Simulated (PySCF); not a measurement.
# NMR shielding calculation of C6H7NS

System: C6H7NS.
Method: GIAO KT3/pcSseg-1 NMR shielding, non-relativistic, IEF-PCM cyclohexane (PySCF 2.14.0).

The geometry comes from this level: GFN2-xTB. Figures and captions count atoms from 1; the log counts them from 0 in places.

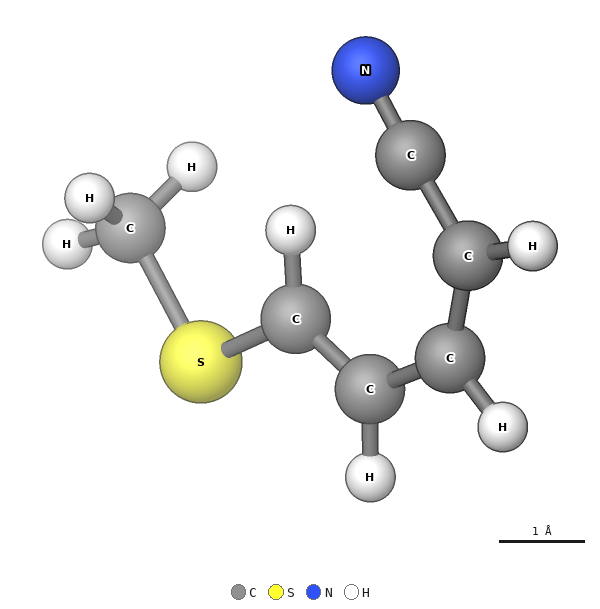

The input geometry (ball-and-stick view, seen at a tilt). Bond lengths as drawn: C–C 1.34 to 1.43 Å, C–H 1.08 to 1.09 Å, C–N 1.15 Å and C–S 1.73 to 1.82 Å.

**The input**
```
{"job": {"xc": "KT3", "basis": "pcSseg-1", "solvent": "cyclohexane", "kind": "nmr", "pop": false}, "charge": 0, "multiplicity": 1}
C      2.617733     1.255983     0.630100
S      2.029709     0.619552    -0.967949
C      0.454283     0.069751    -0.503656
C     -0.409784    -0.504834    -1.359363
C     -1.720443    -0.977328    -1.031599
C     -2.355822    -0.950303     0.160987
C     -1.850652    -0.440850     1.360923
N     -1.480341    -0.035301     2.372534
H      2.638838     0.447867     1.355109
H      1.962562     2.055263     0.963199
H      3.620295     1.638248     0.468120
H      0.216333     0.224452     0.535768
H     -0.105316    -0.629403    -2.389750
H     -2.264041    -1.413003    -1.860578
H     -3.357766    -1.352102     0.244244
```

The first line tells a small driver script what to run in PySCF; the rest is the geometry in Å.

Machine: 1 CPU thread, shared host.

Launched with:
```bash
OMP_NUM_THREADS=1 python <driver script> task.json out
```

**What the program printed**
```
coarse grid: 13544 points
cycle   1  E = -693.0805779644  dE =  9.213e-01  |g| = 5.396e-01  |ddm| = 3.869e+00
cycle   2  E = -692.8902059475  dE =  1.904e-01  |g| = 1.015e+00  |ddm| = 1.605e+00
cycle   3  E = -693.1277230323  dE = -2.375e-01  |g| = 3.445e-01  |ddm| = 1.207e+00
cycle   4  E = -693.1556538484  dE = -2.793e-02  |g| = 6.671e-02  |ddm| = 2.918e-01
cycle   5  E = -693.1565421698  dE = -8.883e-04  |g| = 3.713e-02  |ddm| = 1.224e-01
cycle   6  E = -693.1569251202  dE = -3.830e-04  |g| = 1.435e-02  |ddm| = 5.549e-02
cycle   7  E = -693.1569818930  dE = -5.677e-05  |g| = 3.897e-03  |ddm| = 1.753e-02
cycle   8  E = -693.1569856127  dE = -3.720e-06  |g| = 1.438e-03  |ddm| = 4.343e-03
final grid: 127592 points
cycle   9  E = -693.1721726711  dE = -2.282e-04  |g| = 8.475e-03  |ddm| = 7.276e-02
cycle  10  E = -693.1721454407  dE =  2.723e-05  |g| = 1.205e-02  |ddm| = 1.768e-02
cycle  11  E = -693.1721765460  dE = -3.111e-05  |g| = 5.168e-03  |ddm| = 1.533e-02
cycle  12  E = -693.1721823324  dE = -5.786e-06  |g| = 1.952e-03  |ddm| = 4.833e-03
cycle  13  E = -693.1721833093  dE = -9.769e-07  |g| = 5.439e-04  |ddm| = 2.235e-03
cycle  14  E = -693.1721833873  dE = -7.794e-08  |g| = 1.376e-04  |ddm| = 6.634e-04
cycle  15  E = -693.1721833929  dE = -5.683e-09  |g| = 4.376e-05  |ddm| = 2.121e-04
cycle  16  E = -693.1721833933  dE = -3.638e-10  |g| = 2.487e-05  |ddm| = 6.702e-05
```

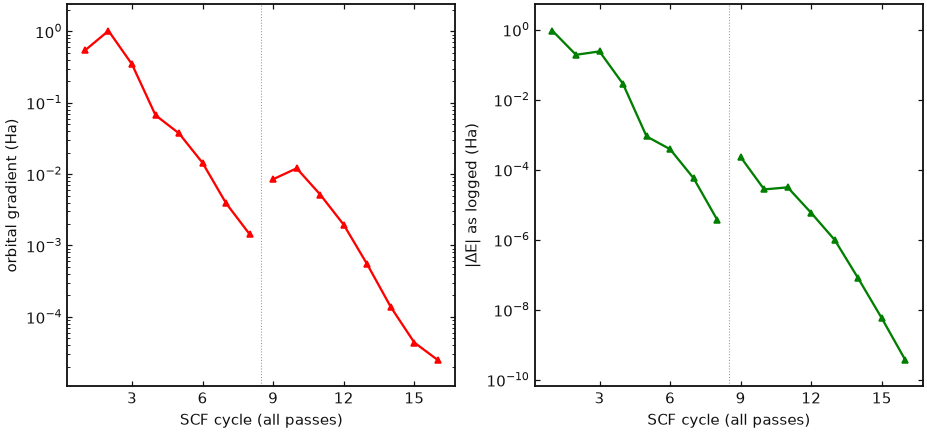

Convergence of the self-consistent field: orbital gradient and size of the energy change against the SCF cycle. The dotted line marks the change from a coarse to the final integration grid. The first 8 cycles use a coarse grid, the final grid takes over at cycle 9, and the field converges after 16 cycles in all.

```
converged SCF energy = -693.1721833933

GIAO shielding tensors (ppm)
atom      isotropic    diamagn.    paramagn.     s11        s22        s33       span
  0 C      161.823     251.039     -89.216    141.427    157.993    186.048     44.621
  1 S      447.603    1059.642    -612.039    302.932    444.437    595.440    292.509
  2 C       39.009     263.828    -224.818    -44.278     26.460    134.845    179.123
  3 C       69.813     254.381    -184.568    -21.159     80.237    150.362    171.521
  4 C       49.260     251.353    -202.093    -65.323     50.690    162.412    227.735
  5 C      103.967     256.235    -152.268     31.320    118.430    162.152    130.832
  6 C       66.635     262.686    -196.051    -41.094    -34.865    275.864    316.958
  7 N      -31.006     344.015    -375.021   -164.778   -128.597    200.358    365.137
  8 H       29.033      31.578      -2.545     24.561     27.215     35.323     10.762
  9 H       29.031      31.576      -2.545     24.556     27.216     35.321     10.764
 10 H       29.610      27.963       1.647     25.042     26.801     36.988     11.946
 11 H       23.155      39.845     -16.690     18.670     18.975     31.821     13.151
 12 H       25.717      32.078      -6.362     22.765     24.651     29.734      6.969
 13 H       25.393      28.815      -3.422     23.420     24.700     28.058      4.638
 14 H       26.910      26.382       0.528     22.988     28.196     29.545      6.558
```

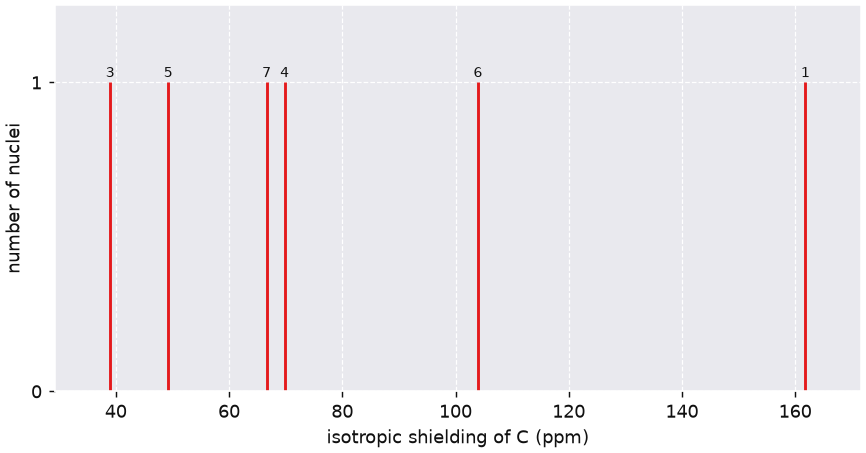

Isotropic shieldings of the carbon nuclei in this fixed geometry, labelled by atom number; shielding grows to the right, so chemical shift grows to the left. The least shielded is C3 (39.0 ppm), the most shielded C1 (161.8 ppm).

**Key numbers**

```tsv
quantity	value
outcome	converged
total energy	−693.172183 hartree
HOMO	−5.32 eV
LUMO	−2.78 eV
dipole moment	2.84 D
isotropic shielding, C	39.0 to 161.8 ppm
isotropic shielding, S	447.6 ppm
isotropic shielding, N	−31.0 ppm
isotropic shielding, H	23.2 to 29.6 ppm
wall time	21 s
peak memory	0.86 GiB
```

Hardware: one thread of Intel Xeon at 2.8 GHz. The machine was shared with other jobs.
